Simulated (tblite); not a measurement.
**C4H6FGaO2: geometry relaxation**

The run: geometry relaxation of C4H6FGaO2. Method and program: GFN2-xTB geometry optimisation, gas phase (tblite 0.8.0).

It belongs to a series of runs on one base structure; here: H on Ga replaced by CH2F.

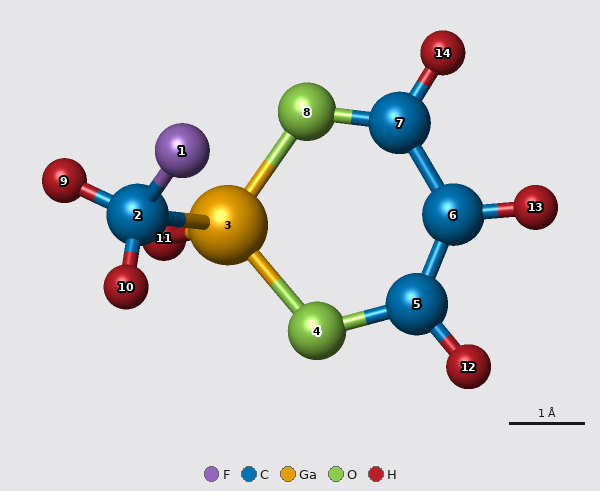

The input geometry (ball-and-stick view, seen at a tilt; atoms are numbered from 1 in the order of the input). Sticks mark near contacts. Bond lengths as drawn: C–C 1.30 to 1.43 Å, C–F 1.39 Å, C–Ga 2.01 Å, C–H 1.08 to 1.12 Å, C–O 1.26 to 1.39 Å, Ga–H 1.60 Å and Ga–O 1.85 to 1.87 Å.

### Results in brief

| quantity | value |
| --- | --- |
| outcome | converged |
| total energy | −699.5800 eV |
| hardware | 1 CPU thread, shared host |
| wall time | 0.54 s |
| peak memory | 0.18 GiB |

### Input file
```
{"job": {"kind": "relax", "xc": "GFN2-xTB", "basis": "xTB"}, "charge": 0, "multiplicity": 1}
F      1.954300     1.641800     0.719500
C      2.352700     0.607200    -0.116600
Ga     0.882800    -0.766600    -0.143800
O     -0.301100    -0.358100    -1.531000
C     -1.583400    -0.002500    -1.137200
C     -2.026500     0.083200     0.077200
C     -1.301100    -0.170200     1.287600
O     -0.102100    -0.525200     1.405300
H      3.282000     0.155400     0.324500
H      2.548500     1.002900    -1.106000
H      1.488500    -2.241500    -0.287500
H     -2.272700     0.228900    -1.958700
H     -3.084700     0.393700     0.201700
H     -1.837900    -0.049500     2.242900
```

The first line tells a small driver script what to run in tblite; the rest is the geometry in Å.

Launch command:
```bash
OMP_NUM_THREADS=1 python <driver script> task.json out
```

### What the program printed
```
step      E/eV     max force
  0    -698.64927    6.523
  1    -699.06557    3.245
  2    -699.21156    1.104
  3    -699.26905    1.055
  4    -699.31107    0.851
  5    -699.36863    0.654
  6    -699.40680    0.619
  7    -699.46570    0.603
  8    -699.49081    0.403
  9    -699.50844    0.263
 10    -699.51559    0.243
 11    -699.52119    0.219
 12    -699.52566    0.162
 13    -699.52967    0.174
 14    -699.53364    0.148
 15    -699.53668    0.126
 16    -699.53839    0.102
 17    -699.53946    0.092
 18    -699.54037    0.081
 19    -699.54111    0.084
 20    -699.54169    0.067
 21    -699.54230    0.074
 22    -699.54317    0.106
 23    -699.54431    0.114
 24    -699.54541    0.079
 25    -699.54618    0.057
 26    -699.54672    0.056
 27    -699.54717    0.057
 28    -699.54753    0.049
 29    -699.54783    0.039
 30    -699.54811    0.052
 31    -699.54842    0.048
 32    -699.54875    0.041
 33    -699.54901    0.038
 34    -699.54922    0.043
 35    -699.54945    0.053
 36    -699.54978    0.055
 37    -699.55024    0.078
 38    -699.55083    0.091
 39    -699.55155    0.110
 40    -699.55246    0.110
 41    -699.55349    0.093
 42    -699.55438    0.097
 43    -699.55497    0.063
 44    -699.55532    0.061
 45    -699.55567    0.060
 46    -699.55617    0.085
 47    -699.55684    0.089
 48    -699.55760    0.071
 49    -699.55835    0.088
 50    -699.55916    0.142
 51    -699.56029    0.225
 52    -699.56178    0.257
 53    -699.56466    0.186
 54    -699.56780    0.115
 55    -699.56884    0.102
 56    -699.57004    0.081
 57    -699.57059    0.106
 58    -699.57117    0.054
 59    -699.57178    0.067
 60    -699.57249    0.071
 61    -699.57325    0.068
 62    -699.57379    0.051
 63    -699.57420    0.043
 64    -699.57446    0.051
 65    -699.57467    0.046
 66    -699.57491    0.046
 67    -699.57526    0.028
 68    -699.57539    0.025
 69    -699.57549    0.025
 70    -699.57557    0.028
 71    -699.57573    0.033
 72    -699.57591    0.034
 73    -699.57608    0.033
 74    -699.57620    0.028
 75    -699.57630    0.030
 76    -699.57643    0.032
 77    -699.57660    0.042
 78    -699.57678    0.053
 79    -699.57695    0.046
 80    -699.57710    0.029
 81    -699.57723    0.027
 82    -699.57733    0.028
 83    -699.57742    0.037
 84    -699.57754    0.037
 85    -699.57772    0.045
 86    -699.57794    0.042
 87    -699.57815    0.038
 88    -699.57832    0.031
 89    -699.57842    0.062
 90    -699.57865    0.039
 91    -699.57886    0.030
 92    -699.57917    0.027
 93    -699.57927    0.026
 94    -699.57941    0.030
 95    -699.57951    0.028
 96    -699.57960    0.024
 97    -699.57967    0.024
 98    -699.57974    0.017
 99    -699.57979    0.016
100    -699.57983    0.015
101    -699.57988    0.022
102    -699.57992    0.023
103    -699.57997    0.017
104    -699.58001    0.012
105    -699.58002    0.006
```

### Trajectory as extended XYZ (Å, eV, eV/Å), 8 of the 106 frames kept, from step=0 to step=105
```
14
Properties=species:S:1:pos:R:3:forces:R:3 step=0 energy=-698.64927
F     1.9543    1.6418    0.7195   -0.0230   0.3760   0.0990
C     2.3527    0.6072   -0.1166    0.4400  -0.9250   0.3890
Ga    0.8828   -0.7666   -0.1438    1.6910  -0.8160  -0.7980
O    -0.3011   -0.3581   -1.5310   -3.7400   0.8760   1.2640
C    -1.5834   -0.0025   -1.1372    4.3130  -1.0630  -4.7770
C    -2.0265    0.0832    0.0772   -1.9930   0.4000   4.6210
C    -1.3011   -0.1702    1.2876   -0.1460   0.0730  -0.1810
O    -0.1021   -0.5252    1.4053   -1.0640   0.1060  -0.0820
H     3.2820    0.1554    0.3245   -0.3900   0.6400  -0.3730
H     2.5485    1.0029   -1.1060    0.3860   0.4400  -0.1060
H     1.4885   -2.2415   -0.2875   -0.5160   0.1410   0.1090
H    -2.2727    0.2289   -1.9587    0.3960  -0.0950  -0.0900
H    -3.0847    0.3937    0.2017    0.7720  -0.2350   0.0880
H    -1.8379   -0.0495    2.2429   -0.1260   0.0820  -0.1620
14
Properties=species:S:1:pos:R:3:forces:R:3 step=15 energy=-699.53668
F     1.8981    1.5843    0.6823   -0.1160  -0.0180   0.0450
C     2.4828    0.6216   -0.1512    0.0400   0.0540   0.0200
Ga    1.0680   -0.8610   -0.1739   -0.0380   0.0900   0.0110
O    -0.4044   -0.4172   -1.3909    0.0670  -0.0050  -0.0780
C    -1.5806   -0.0281   -1.1281    0.0540  -0.0220   0.0540
C    -2.1298    0.0998    0.1394    0.0670   0.0110  -0.0800
C    -1.3773   -0.1769    1.2737   -0.0030   0.0050   0.0470
O    -0.1838   -0.5911    1.3045    0.0640   0.0030  -0.0440
H     3.4369    0.3604    0.3190    0.0130  -0.0170   0.0000
H     2.6928    1.1430   -1.0911   -0.0130  -0.0440  -0.0590
H     1.2960   -2.3761   -0.3013   -0.0410  -0.0730  -0.0040
H    -2.2032    0.2286   -1.9956   -0.0270   0.0040  -0.0010
H    -3.1453    0.4404    0.2382   -0.0160   0.0080   0.0490
H    -1.8509   -0.0282    2.2526   -0.0510   0.0050   0.0380
14
Properties=species:S:1:pos:R:3:forces:R:3 step=30 energy=-699.54811
F     1.8070    1.5480    0.6699   -0.0060  -0.0020  -0.0150
C     2.4705    0.6182   -0.1482   -0.0160  -0.0180  -0.0030
Ga    1.0717   -0.8782   -0.1800    0.0050  -0.0070  -0.0020
O    -0.3764   -0.3947   -1.4100    0.0390  -0.0200  -0.0140
C    -1.5532   -0.0178   -1.1315    0.0350  -0.0060   0.0090
C    -2.0907    0.1140    0.1393   -0.0110  -0.0050  -0.0270
C    -1.3459   -0.1683    1.2774   -0.0060   0.0030   0.0010
O    -0.1488   -0.5695    1.3102    0.0020  -0.0250  -0.0110
H     3.4268    0.4060    0.3408   -0.0240   0.0180   0.0030
H     2.6633    1.1363   -1.0946   -0.0040  -0.0090   0.0100
H     1.2181   -2.4108   -0.2988    0.0100   0.0170  -0.0040
H    -2.1944    0.2182   -1.9924    0.0010   0.0190   0.0120
H    -3.1091    0.4424    0.2444   -0.0430   0.0210   0.0210
H    -1.8395   -0.0443    2.2513    0.0190   0.0140   0.0190
14
Properties=species:S:1:pos:R:3:forces:R:3 step=45 energy=-699.55567
F     1.6431    1.5392    0.5900    0.0000  -0.0020  -0.0230
C     2.4089    0.6122   -0.1415    0.0040   0.0140   0.0040
Ga    1.0788   -0.9382   -0.1854   -0.0250  -0.0490   0.0230
O    -0.3493   -0.4165   -1.4119   -0.0190  -0.0090   0.0060
C    -1.5122   -0.0016   -1.1257   -0.0060  -0.0030  -0.0110
C    -2.0525    0.1210    0.1446    0.0020   0.0140   0.0350
C    -1.3103   -0.1788    1.2819   -0.0030  -0.0060  -0.0020
O    -0.1427   -0.6602    1.3119   -0.0150   0.0230  -0.0400
H     3.3471    0.4903    0.4070   -0.0090   0.0080   0.0090
H     2.6168    1.0932   -1.1032    0.0200   0.0090  -0.0050
H     1.2387   -2.4656   -0.3247    0.0140   0.0270  -0.0080
H    -2.1355    0.2999   -1.9801    0.0120  -0.0200   0.0110
H    -3.0603    0.4854    0.2553    0.0440   0.0310   0.0020
H    -1.7714    0.0190    2.2597   -0.0190  -0.0360  -0.0010
14
Properties=species:S:1:pos:R:3:forces:R:3 step=60 energy=-699.57249
F     1.3309    1.5347    0.3348   -0.0070   0.0330  -0.0020
C     2.2924    0.6173   -0.1348   -0.0080  -0.0410  -0.0330
Ga    1.0823   -1.0373   -0.1872    0.0250   0.0640   0.0180
O    -0.3563   -0.5479   -1.4044    0.0010   0.0130  -0.0430
C    -1.4430    0.0300   -1.1058   -0.0260   0.0040   0.0200
C    -1.9404    0.2311    0.1732   -0.0110  -0.0110   0.0300
C    -1.2574   -0.2130    1.2986    0.0060   0.0090   0.0010
O    -0.1468   -0.8186    1.3116   -0.0090  -0.0350   0.0090
H     3.1308    0.6675    0.5648   -0.0250  -0.0100   0.0160
H     2.6163    1.0018   -1.1071    0.0280   0.0190  -0.0060
H     1.3475   -2.5347   -0.3905   -0.0200  -0.0290   0.0200
H    -2.0483    0.3836   -1.9535    0.0280  -0.0140   0.0200
H    -2.8863    0.7301    0.2963   -0.0020   0.0040   0.0030
H    -1.7224   -0.0450    2.2819    0.0200  -0.0070  -0.0530
14
Properties=species:S:1:pos:R:3:forces:R:3 step=75 energy=-699.57630
F     1.2759    1.5493    0.2433    0.0120  -0.0190  -0.0040
C     2.2690    0.6244   -0.1448    0.0040  -0.0020   0.0110
Ga    1.0797   -1.0447   -0.1999    0.0110   0.0170   0.0070
O    -0.3625   -0.5599   -1.4167    0.0070  -0.0050   0.0080
C    -1.4335    0.0377   -1.1012   -0.0080  -0.0020   0.0050
C    -1.9170    0.2428    0.1828    0.0040   0.0060   0.0020
C    -1.2426   -0.2307    1.3003    0.0000   0.0140  -0.0020
O    -0.1481   -0.8656    1.3038    0.0070   0.0060  -0.0050
H     3.0552    0.6862    0.6136   -0.0260   0.0140  -0.0010
H     2.6613    0.9969   -1.0962    0.0090  -0.0160  -0.0020
H     1.3493   -2.5466   -0.3646    0.0000  -0.0070  -0.0090
H    -2.0385    0.4038   -1.9418   -0.0110   0.0130  -0.0030
H    -2.8457    0.7708    0.3146   -0.0150  -0.0140   0.0040
H    -1.7032   -0.0650    2.2845    0.0050  -0.0050  -0.0110
14
Properties=species:S:1:pos:R:3:forces:R:3 step=90 energy=-699.57865
F     1.2381    1.5517    0.0954    0.0100   0.0070   0.0100
C     2.2694    0.6167   -0.1433    0.0070   0.0370  -0.0110
Ga    1.0822   -1.0466   -0.2161   -0.0180  -0.0270   0.0090
O    -0.3692   -0.5471   -1.4163   -0.0300   0.0060   0.0040
C    -1.4396    0.0485   -1.0930    0.0240   0.0140  -0.0030
C    -1.9200    0.2370    0.1955    0.0080   0.0080  -0.0120
C    -1.2311   -0.2343    1.3043    0.0060  -0.0260  -0.0050
O    -0.1285   -0.8558    1.2984   -0.0080   0.0010  -0.0010
H     2.9684    0.7220    0.6907    0.0020   0.0030   0.0180
H     2.7604    0.9487   -1.0624    0.0090  -0.0150  -0.0150
H     1.3485   -2.5507   -0.3815   -0.0110   0.0140  -0.0130
H    -2.0409    0.4335   -1.9292   -0.0030  -0.0190   0.0290
H    -2.8524    0.7553    0.3434    0.0040  -0.0140  -0.0310
H    -1.6859   -0.0794    2.2918   -0.0020   0.0110   0.0210
14
Properties=species:S:1:pos:R:3:forces:R:3 step=105 energy=-699.58002
F     1.2865    1.5827    0.0552   -0.0050   0.0030   0.0010
C     2.2975    0.6182   -0.1384    0.0020  -0.0060   0.0000
Ga    1.0805   -1.0267   -0.2162    0.0010   0.0000   0.0000
O    -0.3710   -0.5221   -1.4131    0.0030   0.0020  -0.0010
C    -1.4552    0.0449   -1.0889    0.0000   0.0020   0.0000
C    -1.9411    0.2197    0.1991   -0.0010   0.0010   0.0000
C    -1.2417   -0.2339    1.3085    0.0000   0.0020   0.0010
O    -0.1261   -0.8319    1.3017    0.0000  -0.0030  -0.0010
H     2.9746    0.7195    0.7146    0.0030   0.0000   0.0040
H     2.8246    0.9158   -1.0494    0.0010   0.0010  -0.0050
H     1.3236   -2.5306   -0.4112    0.0020  -0.0010   0.0010
H    -2.0690    0.4135   -1.9224   -0.0040  -0.0030  -0.0010
H    -2.8880    0.7119    0.3407   -0.0020   0.0010   0.0000
H    -1.6957   -0.0816    2.2976    0.0010   0.0000   0.0000
```

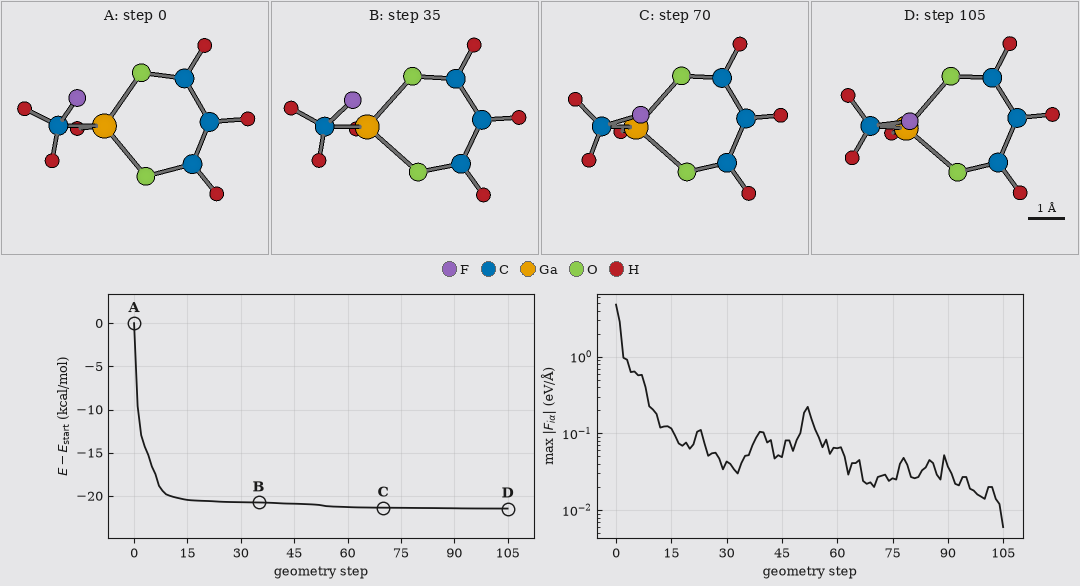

Frames of the relaxation (ball-and-stick view, seen at a tilt) above the curves, on which the letters mark them (steps are counted from 0).

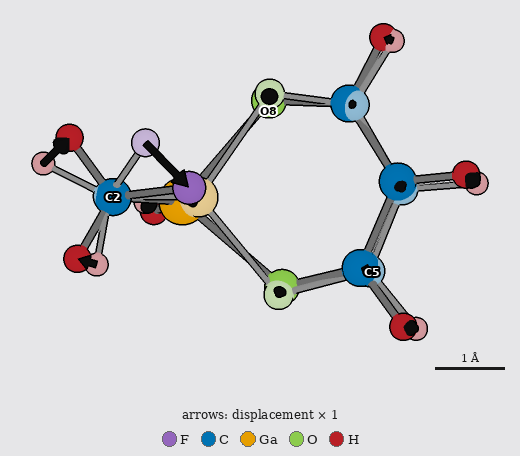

Start (faint) and end (solid) with the displacements as black arrows, at true length (ball-and-stick view, seen at a tilt). The two geometries are laid on each other by the best rigid fit. The largest move after the best rigid fit is that of F1, 0.93 Å. Largest moves by element: F 0.93 Å, H 0.76 Å, O 0.34 Å, Ga 0.33 Å, C 0.20 Å. Among the contacts that change: O4–C5 1.388 → 1.266 Å, Ga3–O8 1.851 → 1.949 Å, C5–C6 1.296 → 1.388 Å, Ga3–O4 1.869 → 1.948 Å. Among the angles that change: C2–Ga3–H11 110.7° → 134.2°, O4–Ga3–O8 104.8° → 89.5°, Ga3–O4–C5 115.5° → 126.7°. The energy falls by 21.5 kcal/mol in 105 geometry steps. Largest force component: 4.8 eV/Å at the start, 0.006 eV/Å at the end. (Atoms are counted from 1 in the order of the input.)

Hardware: one thread of Arm Neoverse V2. The machine was shared with other jobs.
